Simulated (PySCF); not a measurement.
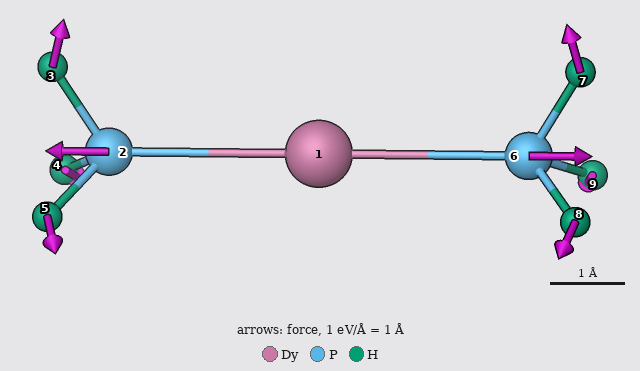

Starting geometry of DyP2H6 (charge +3) with the computed forces as purple arrows. Style: ball-and-stick. Shown face on.

Method: PySCF, RKS BP86, Dy lcecp-1-SVP with ECP55, P def2-SVP, H def2-SVP; non-relativistic Hamiltonian with scalar-relativistic core potentials; density fitting.

The input:
```
mol = gto.M(atom='''
Dy     0.00000    -0.00000     0.00000
P      0.00000    -0.00000     2.88750
H      1.21001    -0.00000     3.63070
H     -0.60500     1.04790     3.63070
H     -0.60501    -1.04789     3.63070
P     -0.00000     0.00000    -2.88750
H      1.21001    -0.00000    -3.63070
H     -0.60501    -1.04789    -3.63070
H     -0.60500     1.04790    -3.63070''',
    basis={'Dy': 'lcecp-1-SVP', 'P': 'def2-SVP', 'H': 'def2-SVP'},
    ecp={'Dy': 'lcecp-1-SVP'},
    charge=3, spin=0)
mf = dft.RKS(mol, xc='B88,P86')
mf.grids.atom_grid = (50, 194)  # f atoms: at least (60, 302), unpruned
mf = mf.density_fit()  # Dy AutoAux, P def2-universal-JKFIT, H def2-universal-JKFIT
mf.conv_tol = 1e-08; mf.max_cycle = 55
mf.kernel(dm0)
# quasi-Newton relaxation in Cartesian coordinates to a largest gradient under 0.00045 Eh/bohr, steps kept in the point group
```

Command:
```bash
OMP_NUM_THREADS=2 python run.py
```

Question: Is this structure relaxed? If not, where do the atoms go?

Answer: It isn't relaxed: the largest force vector, on P atoms, is 0.89 eV/Å. The atoms end up moving mostly along the starting forces (cosine between the two patterns 0.97). The energy falls by 0.326 eV in 5 geometry steps. Largest force component: 0.89 eV/Å at the start, 0.0055 eV/Å at the end. The largest moves after the best rigid fit, 0.11 Å, are those of H3, H4, H5, H7, H8 and H9. By element the largest moves are H 0.11 Å, P 0.10 Å. Dy stays in place. Among the contacts that change: Dy1–P2 2.888 → 2.987 Å, P2–H3 1.420 → 1.436 Å. Among the angles between lasting bonds that change: H3–P2–H4 95.1° → 104.1°, Dy1–P2–H3 121.6° → 114.4°.

Timing: the PySCF run behind this (9 atoms in its input) took 40 s of wall time on 2 threads of Arm Neoverse V1. The host was shared with other jobs, which can slow a run.
